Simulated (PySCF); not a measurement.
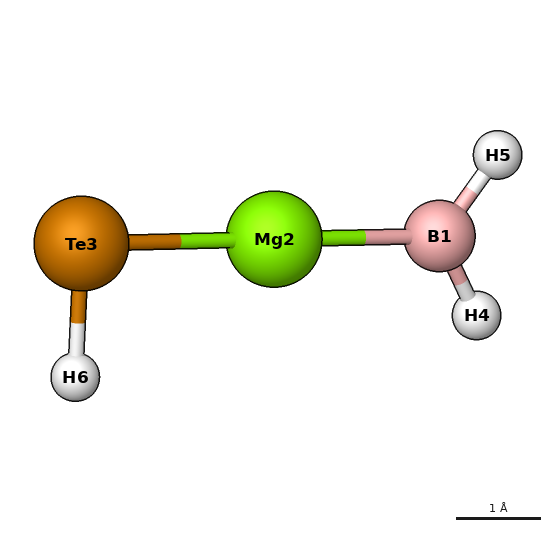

The view is orthographic, and the bar gives the scale. The computed structure is the end point of a PBE0-D4/def2-TZVP optimisation. No frequency run is at hand to confirm it as a minimum.

Write Cartesian coordinates in Å in the frame of the picture: x to the right, y up, z towards the viewer, origin at the mean of the atomic positions.

```xyz
6
BH3MgTe
B    1.59   0.30  -0.80
Mg  -0.40   0.26   0.30
Te  -2.72   0.21   1.58
H    2.03  -0.65  -1.38
H    2.29   1.28  -0.86
H   -2.79  -1.40   1.16
```

Run time: the PBE0-D4/def2-TZVP run behind this (6 atoms in its input) took 43 s on 2 threads of Intel Xeon at 2.6 GHz. The host was shared, so the time is rough.
